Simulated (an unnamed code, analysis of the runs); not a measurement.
# Scatterers in a linear C chain, part 3 of 5

Wanted: T(E), conductance and thermopower of the chain with each of a few defects.

unnamed code; DFT PBE, plane waves, PAW; relaxation of a chain's period (the session's first sound run).

So far, channels at the energy nearest the Fermi level, one spin: step 3 (bands of the perfect wire) 2.

**5. Transmission, 17 atoms, spin none, defect C set into the chain**

This step: DFT PBE, plane waves, PAW; transmission of a junction in a chain (unnamed code).

The cell is now read as a scatterer between two semi-infinite leads, named by two sites one period apart. The scattering states in its self-consistent potential are matched to the leads' states at each energy. One point across is taken, as for a wire in vacuum.

Contents of input.yaml:

```yaml
crystal:
  lattice:
    - [7.5, 0.0, 0.0]
    - [0.0, 7.5, 0.0]
    - [0.0, 0.0, 21.9946488107]
  atoms:
    - { symbol: C, position: [0.5, 0.5, 0.0] }
    - { symbol: C, position: [0.5, 0.5, 0.058310345] }
    - { symbol: C, position: [0.5, 0.5, 0.116620689] }
    - { symbol: C, position: [0.5, 0.5, 0.174931034] }
    - { symbol: C, position: [0.5, 0.5, 0.2341088763] }
    - { symbol: C, position: [0.5, 0.5, 0.2931479277] }
    - { symbol: C, position: [0.5, 0.5, 0.3522905721] }
    - { symbol: C, position: [0.5, 0.5, 0.4113399807] }
    - { symbol: C, position: [0.5, 0.5, 0.4704736981] }
    - { symbol: C, position: [0.5, 0.5, 0.588659941] }
    - { symbol: C, position: [0.5, 0.5, 0.6477095958] }
    - { symbol: C, position: [0.5, 0.5, 0.7068515641] }
    - { symbol: C, position: [0.5, 0.5, 0.7658900635] }
    - { symbol: C, position: [0.5, 0.5, 0.825068966] }
    - { symbol: C, position: [0.5, 0.5, 0.883379311] }
    - { symbol: C, position: [0.5, 0.5, 0.941689655] }
    - { symbol: C, position: [0.5, 0.5, 0.5295258852] }
kpoints:
  mp_grid: { grid: [1, 1, 6] }
scf:
  occupations: { method: fermi_dirac, width: 0.05 }
hamiltonian:
  xc: pbe
output:
  transmission:
    e_range: [-2, 2]
    de: 0.035
    kmesh: [1, 1]
    reduced_basis: true
    leads: [[15, 0]]
  dos: { projected: true, e_range: [-4, 3] }
  write_potential: true
  write_density: true
  volumetric_format: npy
  elf: true
```

The run is started by

```bash
> dft run input.yaml --threads 4 --pin off --max-ram 8192MiB --backend cpu --events-out ev --progress --plain --runs-dir out
```

Numbers of over 12 decimals in the logs are rounded to 6 here.

Log:

```text
Warning: the atoms were moved onto the symmetric positions of the space group found under crystal.symmetry.tolerance 1.0e-5 (fractional; no operation is sought that the atoms, as they stand in a round, miss by more than twice it, and no atom is moved by as much as it), and the run uses the moved positions. Before a round's move an operation carried an atom to 1.84e-5 Å from where it should land, the largest such dist [...]
[...]
Crystal: 17 atoms, lattice volume = 1237.199 Å³
Basis set: ecut = 420 eV, 24209 PW (Γ)
Bands: 51, of which v1, the nominal top of the filled ones, is band 34 counted from 1 (33 counted from 0)
Symmetry: 16 space group operations
[...]
k-points: 4 of 6
[...]
SCF iter   1: F=—  HF=-4249.210002 eV  |F-HF|=—  |Δ(HF+E_count)|=         —  Δρ=2.94e-3  dr2=4.36e-2  ethr=1.77e-3  ⟨swp⟩=8.2  Hψ=931  notcnv=0  defer=36
[...]
SCF iter   6: F=-4249.228394 eV  HF=-4249.228394 eV  |F-HF|=8.19e-8  |Δ(HF+E_count)|=   2.97e-7  Δρ=1.95e-6  dr2=3.34e-8  ethr=1.47e-10  ⟨swp⟩=48.5  Hψ=1666  notcnv=0
SCF 1 converged in 6 iterations: F = -4249.228394 eV  dr2 = 3.34e-8
[...]
transmission: 28 of 168 steps passed
transmission: 56 of 168 steps passed
[...]
transmission: 168 of 168 steps passed
WARN: The output density's exchange-correlation potential varies sharply where the density is thin. Do not read a vacuum level from v_tot or v_xc, or from such a field of the output density. On a cell that repeats whose density bears no net charge and no dipole along the vacuum's axis use v_es (v_loc + v_h of the components); under efield.dipole_correction with no amplitude use v_es + v_field, which holds any externa [...]
SCF converged after 6 iterations
Free energy (F): -4249.228394 eV
[...]
Internal energy: -4249.216354 eV  (E = F + TS)
E sigma→0 (E₀):  -4249.222374 eV
Entropy (-TS):   -0.012040 eV (-0.708 meV/atom)
Fermi energy:    -3.846688 eV
[...]
--- Band table (eV) ---
  k-point 0: bands = [... 30 lower, -6.4364, -4.4432, -4.4432, -4.4220, -4.4220, -1.9261, -1.9261, -1.8988, ... 13 higher]
  k-point 1: bands = [... 30 lower, -6.1426, -4.8044, -4.8044, -4.0466, -4.0466, -2.3655, -2.3655, -1.4474, ... 13 higher]
  k-point 2: bands = [... 30 lower, -5.8307, -5.1611, -5.1611, -3.6468, -3.6468, -2.8055, -2.8055, -0.9716, ... 13 higher]
  k-point 3: bands = [... 30 lower, -5.5143, -5.4924, -5.4924, -3.2443, -3.2443, -3.2213, -3.2213, -0.4890, ... 13 higher]
--- Transmission ---
  basis      : 497 plane waves across, 28 finite elements along
  points     : 1, standing for a mesh of 1 x 1
[...]
crystal 0  : C1, at the sites [15, 0], period 1.2825 Å, over 8.98 Å; its Hamiltonian steps by up to 3.3 meV
[...]
filled         : 2.0 meV under the level at which it is neutral
    channels       : 2.000000e0 a spin
[...]
junction   : crystal 0 to crystal 0, 0.11 to 20.82 Å
    transmission   : 1.995831e0 a spin
    error estimate : 1.248663e-4 a spin from the reduction of the transverse basis, at the most 1.435725e-4 at -1.965000 eV
    conductance    : 2.7492e14 S/m² at 300 K (2.7492e14 on every other energy)
    error estimate : 0.0 % from the energy spacing and 0.0 % from band edges of the leads and from resonances (wavevectors taken as independent; lower de), 0.0 % from the reduction of the transverse basis, 0.0 % from the steps of its leads' Hamiltonians or their offsets (lay more layers), 0.0 % from the distance to neutral
    resistance     : 7.5438e-6 Ω µm² beyond half of each lead's own
```

The job ended after 19 s (4 threads of Arm Neoverse V1, shared host; peak memory 1.7 GiB; 63 s of CPU time).

Numbers from this step:

```
energy at zero smearing                                      : -4249.2224 eV
transmission at the energy nearest the Fermi level, one spin : 1.996
step of the lead's Hamiltonian                               : 3.3 meV
conductance of the junction                                  : 1.996 G₀
```

Table of transmission, one spin by energy, zero at the Fermi level:

```tsv
energy (eV)	transmission, one spin
-2.000	2.00
-1.790	2.00
-1.615	2.00
-1.405	2.00
-1.195	2.00
-0.985	2.00
-0.810	2.00
-0.600	2.00
-0.390	2.00
-0.215	2.00
-0.005	2.00
0.205	2.00
0.415	2.00
0.590	2.00
0.800	2.00
1.010	2.00
1.150	2
1.185	2.00
1.395	2.00
1.605	2.00
1.815	2.00
```

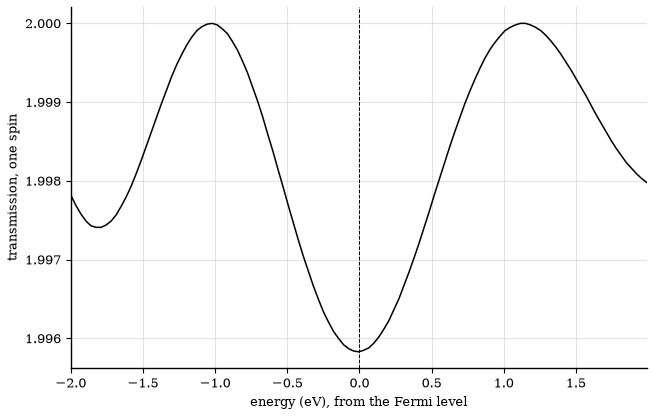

Transmission, one spin, plotted against energy.

The open channels of the lead, one spin stays at 2 for energy from -2 to 1.99 eV.

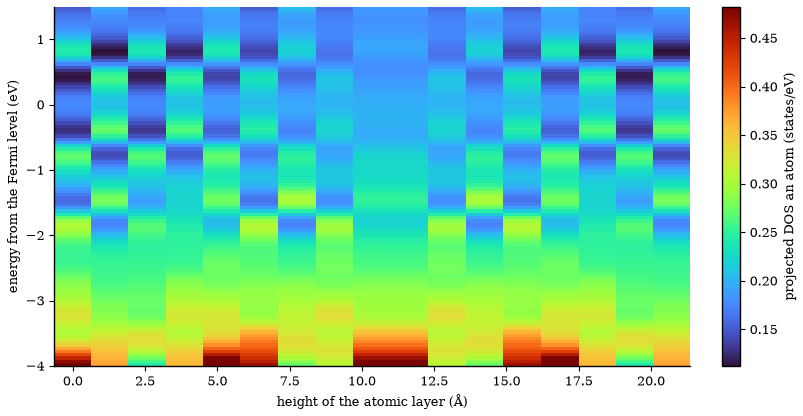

Projected DOS an atom over height of the atomic layer and energy from the Fermi level.  broadened by a Gaussian of 0.15 eV, since few k-points sample the long cell.

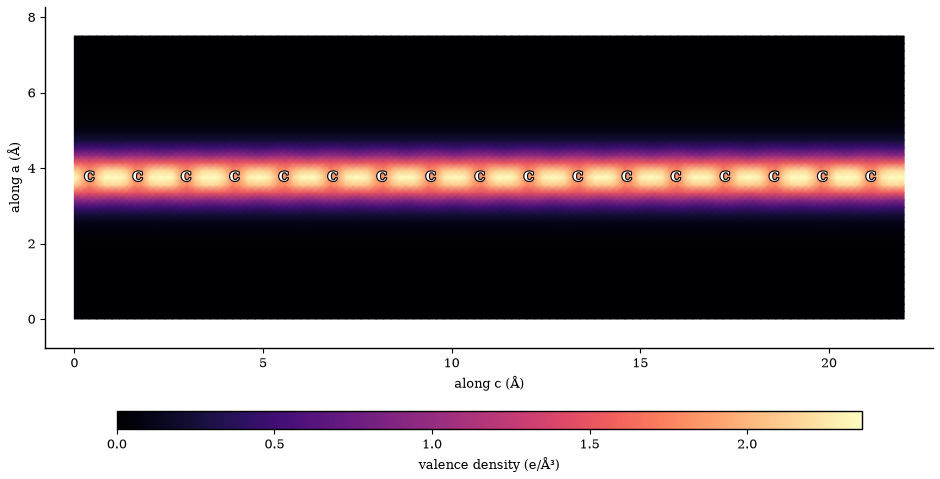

Valence density in the ca plane at fractional y = 0.500, with atoms of C within 0.2 Å of it. It is the smooth field of the valence electrons, not physical close to the nuclei.

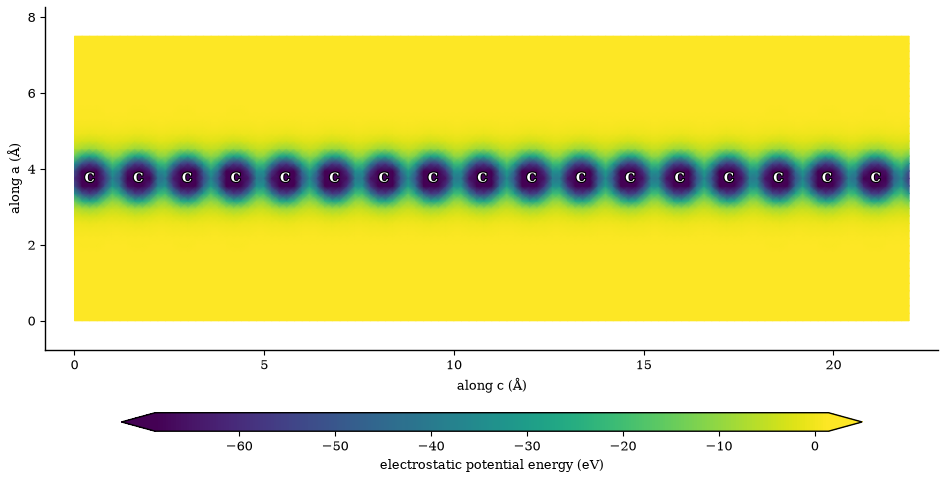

Electrostatic potential energy in the ca plane at fractional y = 0.500, with atoms of C within 0.2 Å of it. With pseudopotentials it is smooth inside the atoms' cores, unlike the true potential.

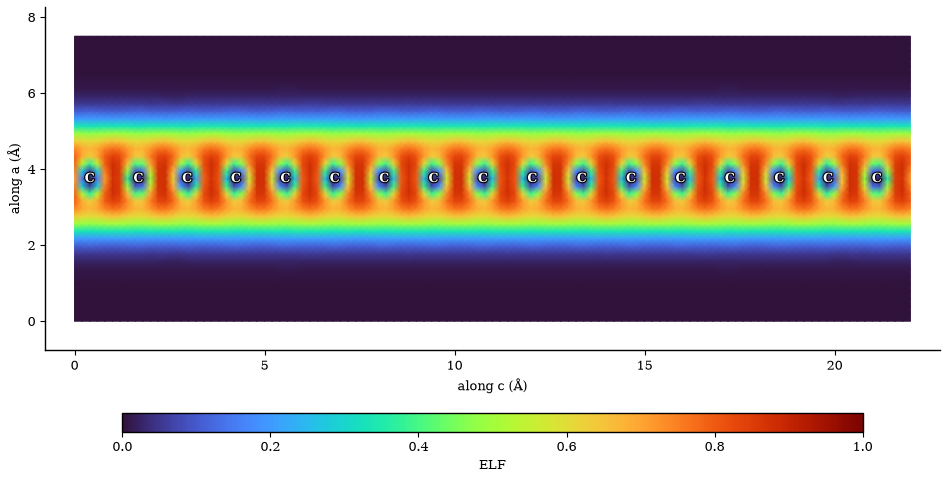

ELF in the ca plane at fractional y = 0.500, with atoms of C within 0.2 Å of it. It is the smooth field of the valence electrons, not physical close to the nuclei.

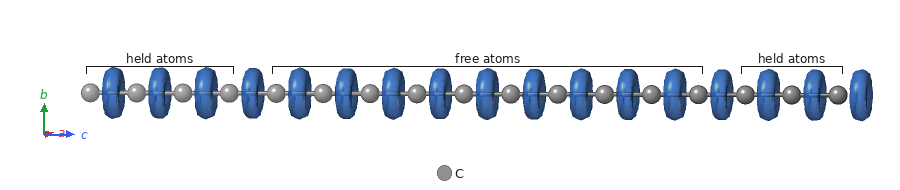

Surface of ELF = 0.8.

By hand: the program gives 2.7492 × 10^14 S/m² over the cell's cross-section of 56.25 Å² = 5.625 × 10^-19 m², so one cell conducts 1.546 × 10^-4 S. Divided by G0 = 2e²/h = 7.748 × 10^-5 S this is 2.00 G0, a resistance of 6.47 kΩ.

The conductance is 2.00 G₀, with 2 channels a spin open in the lead. The lead's Hamiltonian steps by 3.3 meV, which the program lets pass, though it counts in the error estimate.

**6. Landauer integrals, 17 atoms**

This step: Landauer integrals over the computed T(E), interpolated linearly between its energies (analysis of the runs above).

Conductance and thermopower are moments of T(E) over the thermal window; sliding the window along E stands for a gate that leaves T(E) rigid.

This step gave:

```
conductance at 300 K, interpolated from T(E) : 1.996 G₀
thermopower at 300 K                         : -6.68e-4 μV/K
Lorenz number over L0                        : 0.9994
```

T(E) held rigid; rough near sharp steps of T(E). The conductance at 300 K by shift of the leads' level:

```tsv
shift of the leads' level (eV)	conductance at 300 K (G₀)
-1.50	2.00
-1.25	2.00
-1.00	2.00
-0.75	2.00
-0.50	2.00
-0.25	2.00
0.00	2.00
0.25	2.00
0.50	2.00
0.75	2.00
1.00	2.00
1.25	2.00
1.50	2.00
```

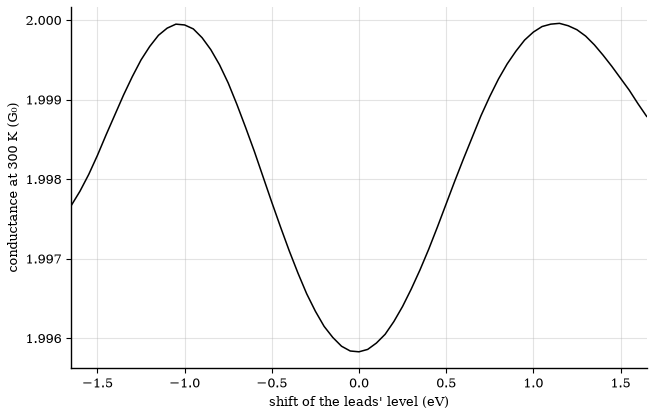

Conductance at 300 K, plotted against shift of the leads' level.

T(E) held rigid; rough near sharp steps of T(E). Thermopower at 300 K against shift of the leads' level:

```tsv
shift of the leads' level (eV)	thermopower at 300 K (μV/K)
-1.50	-0.0180
-1.25	-0.0139
-1.00	0.00220
-0.75	0.0181
-0.50	0.0232
-0.25	0.0151
0.00	-6.7e-4
0.25	-0.0150
0.50	-0.0211
0.75	-0.0169
1.00	-0.00625
1.25	0.00499
1.50	0.0113
```

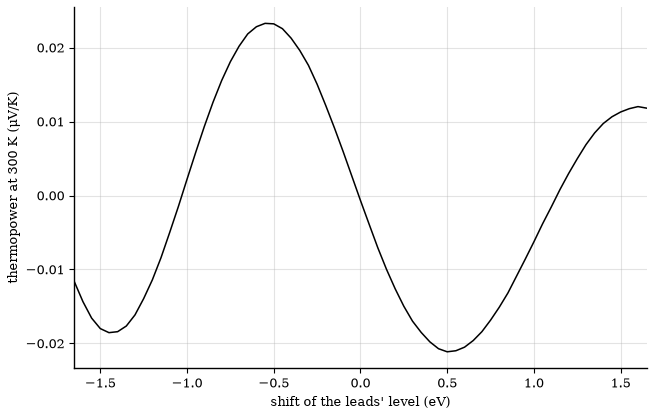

Thermopower at 300 K, plotted against shift of the leads' level.

The two levels move by half the bias each and T(E) is held rigid. Table of current from the zero-bias T(E) by bias:

```tsv
bias (V)	current from the zero-bias T(E) (μA)
0.000	0
0.100	15.5
0.200	30.9
0.300	46.4
0.400	61.9
0.500	77.3
0.600	92.8
0.700	108
0.800	124
0.900	139
1.000	155
1.100	170
1.200	186
1.300	201
1.400	217
1.500	232
1.600	248
1.700	263
1.800	279
1.900	294
2.000	310
```

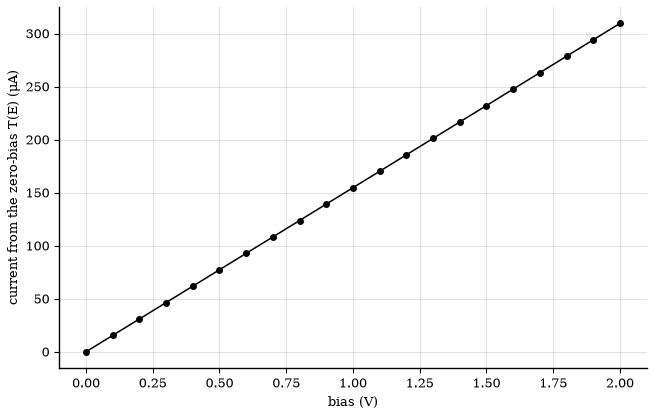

Current from the zero-bias T(E) against bias.

By hand, Mott's formula: S = −(π²k²T/3e) d ln T/dE, and π²k²T/3e = 7.33 μV/K × eV at 300 K. The computed T is 2.00 at -0.075 eV and 2.00 at +0.065 eV, so d ln T/dE ≈ 3.6e-5 per eV and S ≈ -2.6e-4 μV/K, against -6.7e-4 from the integrals.

The thermopower is -6.7e-4 μV/K. The Lorenz ratio is 1.00, where the Wiedemann-Franz law gives 1. Moving the level by up to 0.1 eV either way gives -0.0071 to 0.0060 μV/K.

(Continued in part 4 of 5.)

[Logs are printed without paths, hosts, clocks, repeated set-up lines and the standing remarks that a program may print on its own settings, such as how far it seeks lower states.]

[Hosts, paths, dates, database ids (printed as entryN), source tags and the programs' standing remarks are cut or masked in the printed files.]
